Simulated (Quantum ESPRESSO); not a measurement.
# AlN/Al(1-x)Ga(x)N (10-10) interfaces, on the lattice of AlN: a series in the share x of Ga, part 4 of 9

Wanted: a table for AlN/Al(1-x)Ga(x)N (10-10) interfaces, on the lattice of AlN against the share x of Ga, and what can be fitted to it.

Quantum ESPRESSO 7.5; plane-wave DFT, LDA, GBRV ultrasoft pseudopotentials.

So far. Step 2 (Relaxing cell and ions of the reference):  The last row is no step: it is a fresh SCF in the final cell with a new plane-wave basis, -1 meV from the row before. Step 5 (Variable-cell relaxation, 0.25):  The last row is no step: it is a fresh SCF in the final cell with a new plane-wave basis, -1 meV from the row before.

## Step 6: SCF with pw.x, 0.25

m0.bulk.in reads:

```
&control
  prefix = 'm0.bulk'
  outdir = './out'
  pseudo_dir = './pseudo'
  calculation = 'scf'
  tprnfor = .true.
/
&system
  ibrav = 0
  nat = 8
  ntyp = 3
  ecutwfc = 40
  ecutrho = 200
  occupations = 'smearing'
  smearing = 'fd'
  degauss = 0.002
  nbnd = 28
/
&electrons
  conv_thr = 1e-09
  mixing_beta = 0.4
  electron_maxstep = 120
/
ATOMIC_SPECIES
  Ga  69.7230  ga_lda_v1.4.uspp.F.UPF
  N   14.0070  n_lda_v1.2.uspp.F.UPF
  Al  26.9815  al_lda_v1.uspp.F.UPF
CELL_PARAMETERS angstrom
  3.09241662500000 0.00000000000000 0.00000000000000
  0.00000000000000 4.95246770000000 0.00000000000000
  0.00000000000000 0.00000000000000 5.40461714800000
ATOMIC_POSITIONS crystal
  Ga  0.500000000000 0.500851409800 0.165691028100
  N   0.500000000000 0.890940679900 0.165434471100
  Al  0.000000000000 -0.000578431700 0.335197388300
  N   0.000000000000 0.377593749700 0.340772363000
  Al  0.000000000000 0.500243656600 0.667011842600
  N   0.000000000000 0.880088188800 0.666422993100
  Al  0.500000000000 -0.000529849700 0.832119660500
  N   0.500000000000 0.379390596600 0.827350253300
K_POINTS automatic
  10 6 6 0 0 0
```

Launch:

```sh
$ OMP_NUM_THREADS=1 mpirun -n 4 pw.x -nk 4 -in m0.bulk.in > m0.bulk.out
```

The log of the run:

```text
[banner, memory and clock lines left out]
Program PWSCF v.7.5 starts
[citation notice left out]

[...]
Message from routine setup:
[...]
bravais-lattice index     =            0
     lattice parameter (alat)  =       5.8438  a.u.
     unit-cell volume          =     558.5746 (a.u.)^3
     number of atoms/cell      =            8
     number of atomic types    =            3
     number of electrons       =        48.00
     number of Kohn-Sham states=           28
     kinetic-energy cutoff     =      40.0000  Ry
     charge density cutoff     =     200.0000  Ry
     scf convergence threshold =      1.0E-09
     mixing beta               =       0.4000
     number of iterations used =            8  plain     mixing
     Exchange-correlation= SLA  PZ   NOGX NOGC
                           (   1   1   0   0   0   0   0)

[...]
PseudoPot. # 1 for Ga read from file:
     ./pseudo/ga_lda_v1.4.uspp.F.UPF
     Pseudo is Ultrasoft + core correction, Zval = 19.0
     Generated by new atomic code, or converted to UPF format
     Using radial grid of  871 points,  6 beta functions with:
                l(1) =   0
                l(2) =   0
                l(3) =   1
                l(4) =   1
                l(5) =   2
                l(6) =   2
     Q(r) pseudized with  8 coefficients,  rinner =    1.250   1.250   1.250
                                                       1.250   1.250

     PseudoPot. # 2 for N  read from file:
     ./pseudo/n_lda_v1.2.uspp.F.UPF
     Pseudo is Ultrasoft + core correction, Zval =  5.0
     Generated by new atomic code, or converted to UPF format
     Using radial grid of  729 points,  4 beta functions with:
                l(1) =   0
                l(2) =   0
                l(3) =   1
                l(4) =   1
     Q(r) pseudized with  8 coefficients,  rinner =    0.900   0.900   0.900

     PseudoPot. # 3 for Al read from file:
     ./pseudo/al_lda_v1.uspp.F.UPF
     Pseudo is Ultrasoft + core correction, Zval =  3.0
     Generated by new atomic code, or converted to UPF format
     Using radial grid of  893 points,  3 beta functions with:
                l(1) =   0
                l(2) =   1
                l(3) =   2
     Q(r) pseudized with  8 coefficients,  rinner =    0.900   0.900   0.900
                                                       0.900   0.900

     atomic species   valence    mass     pseudopotential
     Ga               19.00    69.72300     Ga( 1.00)
     N                 5.00    14.00700     N ( 1.00)
     Al                3.00    26.98150     Al( 1.00)

      2 Sym. Ops. (no inversion) found

[...]
number of k points=   120  Fermi-Dirac smearing, width (Ry)=  0.0020

     Number of k-points >= 100: set verbosity='high' to print them.

     Dense  grid:    26629 G-vectors     FFT dimensions: (  27,  45,  45)

     Smooth grid:    19079 G-vectors     FFT dimensions: (  24,  40,  45)

     Initial potential from superposition of free atoms

     starting charge      46.9934, renormalised to      48.0000
     Starting wfcs are   40 randomized atomic wfcs

     per-process dynamical memory:    59.0 Mb

     Self-consistent Calculation

     iteration #  1     ecut=    40.00 Ry     beta= 0.40
     Davidson diagonalization with overlap
     ethr =  1.00E-02,  avg # of iterations =  2.8

     total energy              =    -515.54705966 Ry
     estimated scf accuracy    <       2.93750935 Ry

     iteration #  2     ecut=    40.00 Ry     beta= 0.40
[...]
total energy              =    -516.27860206 Ry
     estimated scf accuracy    <       0.11289539 Ry

     iteration #  3     ecut=    40.00 Ry     beta= 0.40
[...]
total energy              =    -516.27757548 Ry
     estimated scf accuracy    <       0.02535468 Ry

     iteration #  4     ecut=    40.00 Ry     beta= 0.40
[...]
total energy              =    -516.27943137 Ry
     estimated scf accuracy    <       0.00364814 Ry

     iteration #  5     ecut=    40.00 Ry     beta= 0.40
[...]
total energy              =    -516.27964594 Ry
     estimated scf accuracy    <       0.00032137 Ry

     iteration #  6     ecut=    40.00 Ry     beta= 0.40
[...]
total energy              =    -516.27974969 Ry
     estimated scf accuracy    <       0.00001288 Ry

     iteration #  7     ecut=    40.00 Ry     beta= 0.40
[...]
total energy              =    -516.27975128 Ry
     estimated scf accuracy    <       0.00000376 Ry

     iteration #  8     ecut=    40.00 Ry     beta= 0.40
[...]
total energy              =    -516.27975184 Ry
     estimated scf accuracy    <       0.00000021 Ry

     iteration #  9     ecut=    40.00 Ry     beta= 0.40
[...]
total energy              =    -516.27975185 Ry
     estimated scf accuracy    <       0.00000004 Ry

     iteration # 10     ecut=    40.00 Ry     beta= 0.40
[...]
total energy              =    -516.27975186 Ry
     estimated scf accuracy    <          8.7E-09 Ry

     iteration # 11     ecut=    40.00 Ry     beta= 0.40
[...]
End of self-consistent calculation

     Number of k-points >= 100: set verbosity='high' to print the bands.

     the Fermi energy is    10.1574 ev

!    total energy              =    -516.27975186 Ry
     estimated scf accuracy    <          5.9E-10 Ry
     smearing contrib. (-TS)   =       0.00000000 Ry
     internal energy E=F+TS    =    -516.27975186 Ry

     The total energy is F=E-TS. E is the sum of the following terms:
     one-electron contribution =    -444.62325458 Ry
     hartree contribution      =     249.34719259 Ry
     xc contribution           =     -82.74028549 Ry
     ewald contribution        =    -238.26340439 Ry

     convergence has been achieved in  11 iterations

     Forces acting on atoms (cartesian axes, Ry/au):

     atom    1 type  1   force =     0.00000000    0.00021275    0.00007130
     atom    2 type  2   force =     0.00000000    0.00009590   -0.00005300
     atom    3 type  3   force =     0.00000000    0.00011576   -0.00002368
     atom    4 type  2   force =     0.00000000   -0.00018069    0.00006726
     atom    5 type  3   force =     0.00000000    0.00008631    0.00001128
     atom    6 type  2   force =     0.00000000    0.00014371   -0.00039880
     atom    7 type  3   force =     0.00000000   -0.00025497    0.00009364
     atom    8 type  2   force =     0.00000000   -0.00021876    0.00023201

     Total force =     0.000690     Total SCF correction =     0.000053

[...]
```

Run time: 31 s. Hardware: 4 MPI ranks of Arm Neoverse V2, shared host; peak memory 0.44 GiB; 2.1 min of CPU time.

Numbers from this step:

* free energy: -7024.3439 eV
* Fermi energy: 10.16 eV
* valence top, on the run's zero: 8.242 eV
* conduction bottom, on the run's zero: 12.00 eV
* gap by band count: 3.761 eV

## Step 7: Potential by pp.x, 0.25

m0.bulk.pot.in reads:

```
&inputpp
  prefix = 'm0.bulk'
  outdir = './out'
  filplot = 'm0.bulk.pot.dat'
  plot_num = 11
/
```

Launch:

```sh
$ OMP_NUM_THREADS=1 mpirun -n 4 pp.x -in m0.bulk.pot.in > m0.bulk.pot.out
```

The log of the run:

```text
[banner, memory and clock lines left out]
Program POST-PROC v.7.5 starts

          URL

     ./out/m0.bulk.save/

     IMPORTANT: XC functional enforced from input :
     Exchange-correlation= PZ
                           (   1   1   0   0   0   0   0)
     Any further DFT definition will be discarded
     Please, verify this is what you really want

     Calling punch_plot, plot_num =  11
     Writing data to file  m0.bulk.pot.dat
     Message from routine chdens:
     namelist plot not found or invalid, exiting
```

Run time: 0.8 s. Hardware: 4 MPI ranks; peak memory 0.09 GiB.

Electrostatic potential energy of an electron; zero at the highest filled level of the SCF mesh. The potential energy, planar mean by z:

| z (Å) | potential energy, planar mean (eV) |
| --- | --- |
| 0.00 | 1.11 |
| 0.36 | -2.04 |
| 0.60 | -6.74 |
| 0.96 | -10.9 |
| 1.20 | -9.81 |
| 1.56 | -9.51 |
| 1.92 | -9.36 |
| 2.16 | -5.24 |
| 2.52 | 0.285 |
| 2.76 | 0.984 |
| 3.12 | -2.44 |
| 3.36 | -7.14 |
| 3.72 | -10.4 |
| 4.08 | -9.25 |
| 4.32 | -10.4 |
| 4.68 | -7.94 |
| 4.92 | -3.27 |
| 5.28 | 0.871 |

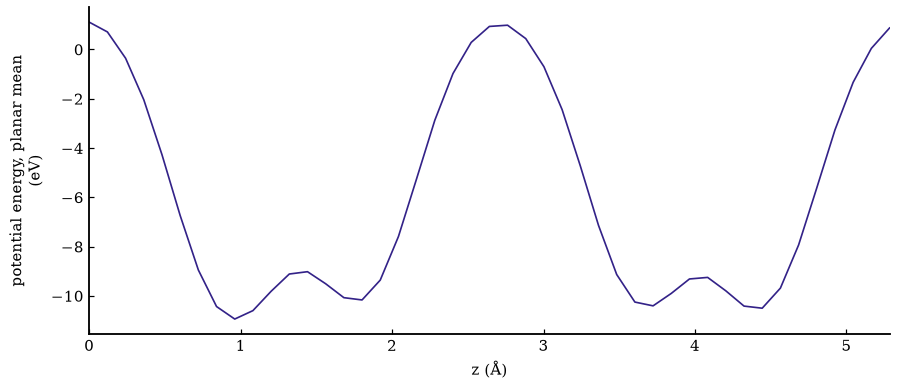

Potential energy, planar mean against z.

(Continued in part 5 of 9.)

[Logs are printed without paths, hosts, clocks, repeated set-up lines and the standing remarks that a program may print on its own settings, such as how far it seeks lower states.]

[Hosts, paths, dates, database ids (printed as entryN), source tags and the programs' standing remarks are cut or masked in the printed files.]

[Maps of the electrostatic potential energy from the unnamed code leave out the sawtooth potential of an applied field or a dipole correction, so their vacuum need not be flat; planar profiles and work functions include it.]
